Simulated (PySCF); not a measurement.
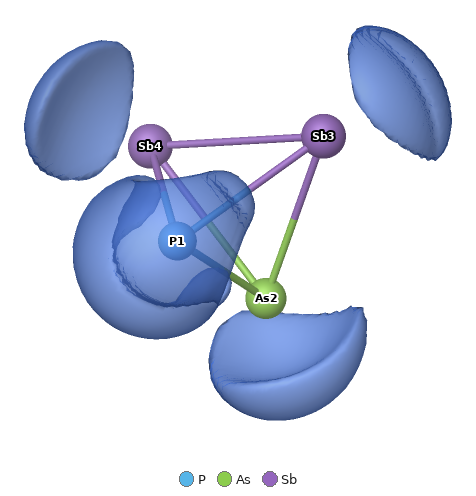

Figure 1: AsPSb₂ (PAsSbSb tetrahedron). Isosurface of the ELF at 0.8 (blue), seen at an oblique angle. Core shells and regions of very low density are left out.

Geometry: PBE0-D3(BJ)/def2-SVP; core potentials replace the inner electrons of Sb.

These are results of wB97X-D/def2-SVPD, SCF density, gas phase, scalar-relativistic core potentials on the heavy atoms in PySCF, not measurements.

Q: Describe the localisation domains.

A: The surface consists of one lobe on As, pointing away from the bonds (lone pairs), one lobe on P, pointing away from the bonds (lone pairs) and two lobes on Sb, pointing away from the bonds (lone pairs).

Values along some short contacts:
As–P (2.35 Å): the ELF peaks at about 0.80 between the atoms: a covalent bond. Sb–P (2.55 Å): the ELF peaks at about 0.75 in the valence shell of P, 1.0 Å from its nucleus, and drops to about 0.20 between the two atoms.

The TDDFT wB97X-D/def2-SVPD run behind this (4 atoms in its input) took 2.1 min of wall time on one thread of Arm Neoverse V2, with a peak memory of 0.59 GiB. The host was shared with other jobs.
